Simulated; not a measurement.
## Electronic structure of F···C₂H₄F in real space

Input file:

```
crystal:
  periodic: [false, false, false]
  atoms:
    - {symbol: F, position_ang: [-1.038460, -1.262088, 0.622900]}
    - {symbol: C, position_ang: [0.282071, -0.394001, -0.489728]}
    - {symbol: H, position_ang: [0.986744, -1.191248, -0.284095]}
    - {symbol: F, position_ang: [-0.291783, -0.496193, -1.651605]}
    - {symbol: C, position_ang: [0.157955, 0.779389, 0.253229]}
    - {symbol: H, position_ang: [0.944920, 0.986215, 0.967477]}
    - {symbol: H, position_ang: [-0.328422, 1.619251, -0.227517]}
    - {symbol: H, position_ang: [-0.712925, -0.041324, 0.809340]}
basis:
  gaussian: {orbitals: def2-TZVPP}
hamiltonian: {xc: pbe0, dispersion: d4}
output: {orbitals: {seedname: orbitals}}
```

Launched as:

```sh
dft run in.yaml --threads 2 --pin off --events-out ev --progress --plain --max-ram 4352MiB
```

A transition-state structure; geometry: PBE0-D4/def2-TZVP.

Computed with RKS PBE0-D4/def2-TZVPP.

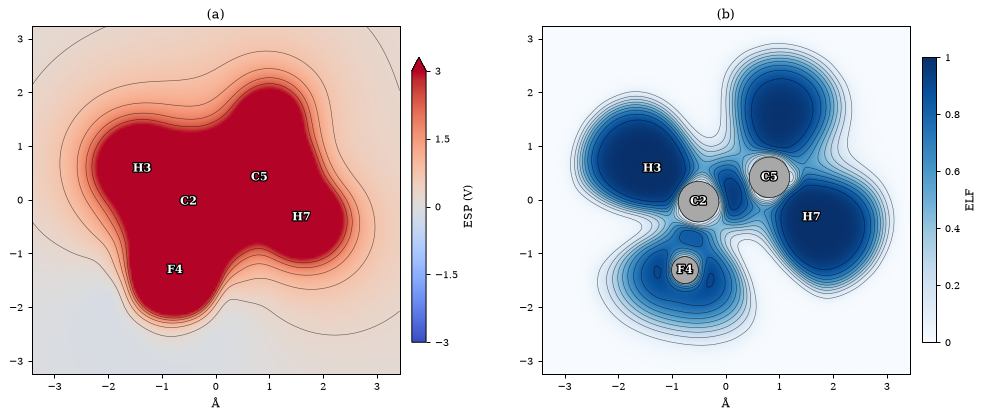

Figure 1. (a) molecular electrostatic potential; (b) electron localisation function on the plane of atoms F4, C2 and C5. Grey discs cover the atomic cores in the ELF map.

### What does the map show?

- The plane passes through C, H and F nuclei.
- C–F (1.30 Å): the ELF peaks at about 0.85 between the atoms (a polar covalent bond).
- C–C (1.39 Å): the ELF peaks at about 0.95 between the atoms, as expected for localised, covalent bonding.
- C–H (1.08 Å): the ELF climbs to about 1 towards the hydrogen, as it does in any bond to H; an ordinary covalent bond to hydrogen.
- The ELF also peaks beside F4, away from the bonds: lone-pair regions.
- The potential has no marked negative region in this plane.

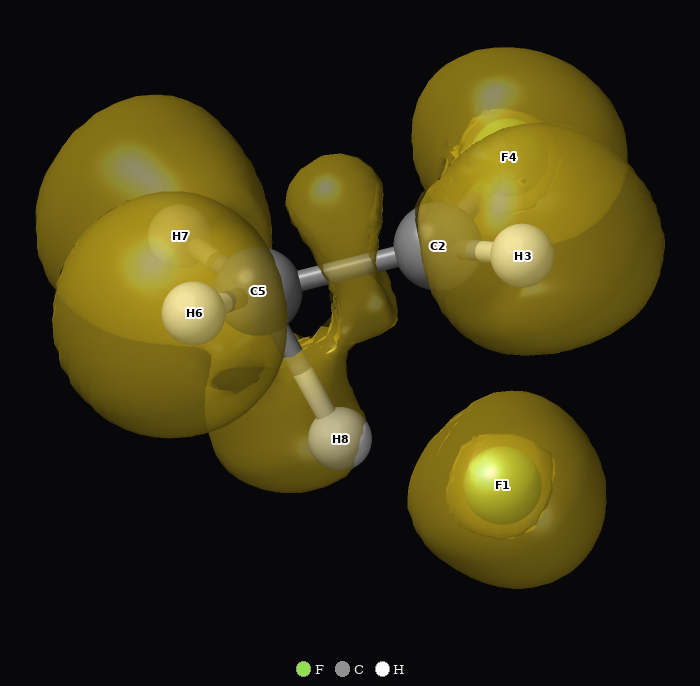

Figure 2. Isosurface of the ELF at 0.75 (yellow), seen across its widest extent. Core shells and regions of very low density are left out.

### Describe the localisation domains.

The surface consists of one region around a hydrogen nucleus, one region on F in which the atom's valence shell and bonds are merged, one region wrapped around F (its valence shell) and one joined region spread over several atoms (C, H), in which their bonds and any lone pairs are merged.


F1···H8 (1.28 Å): the ELF climbs to about 0.90 towards the hydrogen.

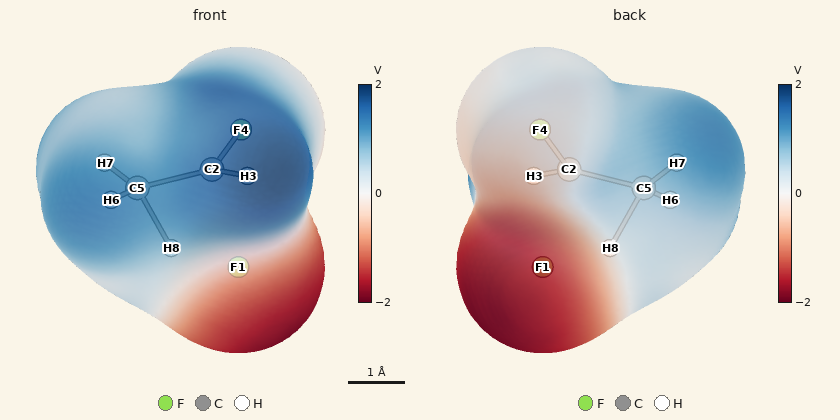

Figure 3. The molecular electrostatic potential painted on the density surface at 0.002 e/bohr³, seen from the front and from behind; the colour scale runs from red (negative) to blue (positive).

### Describe the electrostatic potential map.

The most negative region (about −1.9 V, or −44 kcal/mol for a unit charge) lies over F1, the most positive (about +1.8 V, or +42 kcal/mol for a unit charge) over H3.

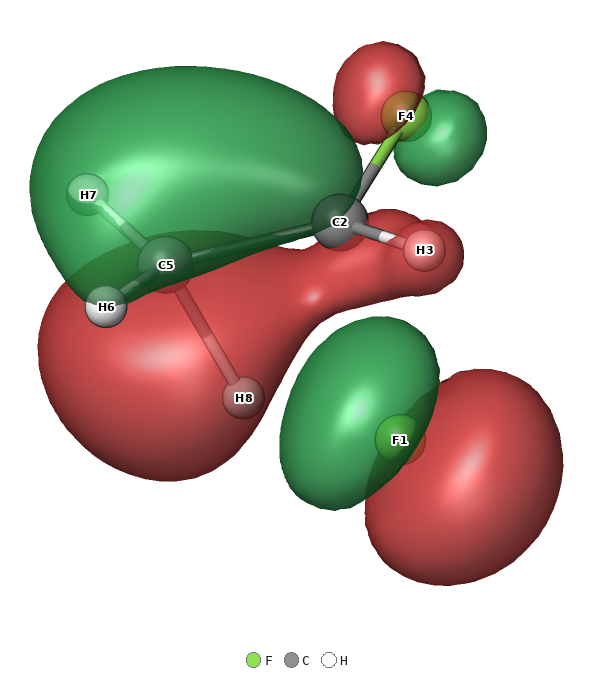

Figure 4. The HOMO at ±0.1 Å⁻³ᐟ² (green and red are the two phases), seen across its widest extent.

### Describe this orbital and give its energy.

By Hirshfeld shares it lies mainly on F1 (about 45 %), C5 (about 35 %), C2 (about 10 %) and H8 (about 10 %). Its energy is −7.89 eV.

Cost: the PBE0-D4/def2-TZVPP run behind this (8 atoms in its input) took 2.4 s of wall time on 2 threads of Intel Xeon Platinum 8259CL. The host was shared, and the program was a development build.
